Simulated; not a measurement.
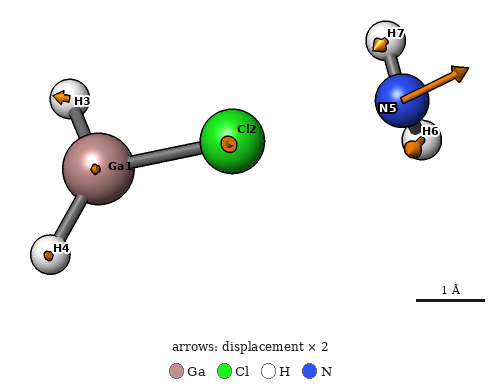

This is a relaxation of GaNH$_{4}$Cl (multiplicity 2). The starting structure is drawn; orange arrows show the displacements, magnified 2 times. The two geometries are superimposed by the best rigid fit.

The picture is a ball-and-stick view, seen at a tilt.

The run was meant to prepare an end point of a later path (reaction) calculation, from a guessed geometry; whether the relaxed structure still is that end point isn't judged here.

Theory: UKS r2SCANh-D4/def2-SVP. (collinear spin; force threshold 0.03 eV/Å; at most 50 steps)

Which element moves most?

Answer. Nitrogen: up to 0.58 Å, against 0.35 Å for hydrogen.

What did the optimiser do to the structure, and how much energy did it gain?

Answer. N5 moves most after the best rigid fit: 0.58 Å. Largest moves by element: N 0.58 Å, H 0.35 Å, Cl 0.18 Å, Ga 0.08 Å. Near-neighbour distances that change, for instance: Ga1–Cl2 2.215 → 2.161 Å. Over 10 accepted moves (14 points after the start) the energy falls by 1.42 kcal/mol. The largest force component goes from 0.9 to 0.03 eV/Å. The line search rejected the trial steps at points 2, 6, 8, 10 of the run, counted from 0. The forces were under the threshold at step 5 (counted from 0), but the run went on from there.

Limits of the set-up: the start holds two separate molecules, 2.9 Å apart at their closest, whose relative position is a soft coordinate.

Run time: the r2SCANh-D4/def2-SVP relaxation behind this (7 atoms in its input) needed 36 s of wall time on 4 threads of Arm Neoverse V2, with a peak memory of 0.28 GiB. Launch command: `dft run input.yaml --threads 4 --pin off --max-ram 5120MiB --backend cpu --events-out ev --progress --plain --runs-dir out`. The host was shared, so the time is rough. The program was a development build.
